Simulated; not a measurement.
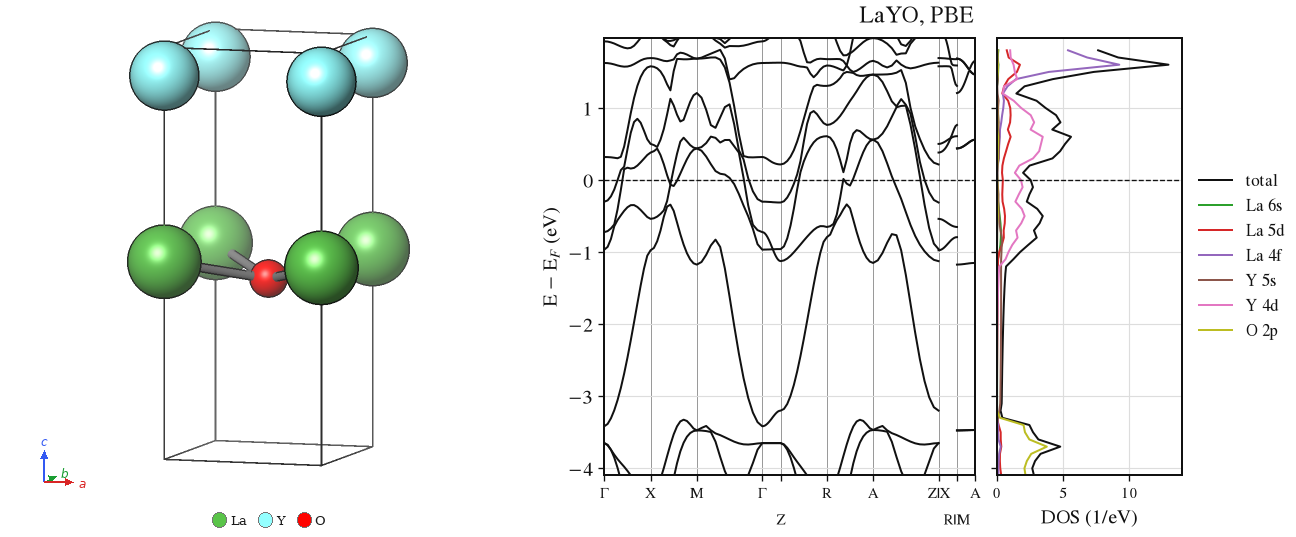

Band structure and density of states, beside the structure. Energies are counted from the Fermi level. The partial curves are projected on Löwdin-orthogonalised atomic shells.

System: LaYO, space group P4mm, 3 atoms in the cell.

DFT PBE, scalar-relativistic, plane waves, PAW, no spin polarisation, 14×14×6 k mesh, 420 eV cutoff.

### Does this material conduct, going by its bands?

A metal: 3 bands cross the Fermi level along this path.

### What is the density of states at the Fermi level?

The density of states at the Fermi level isn't well fixed here: it changes fast, and within 0.3 eV it runs from 2 to 4.2 per eV and cell.

### On which lines of the path do bands cross the Fermi level?

Bands cross the Fermi level on Γ–X, X–M, M–Γ, Z–R, R–A and A–Z, and not on Γ–Z, X–R and M–A.

The structure is an invented one, so it need not be a known or stable phase.

The PBE single point behind this (3 atoms in its input) needed 45 s of wall time on one thread of Intel Xeon Platinum 8559C (Emerald Rapids), with a peak memory of 0.66 GiB. The host was shared, so the time is rough. The program was a development build.
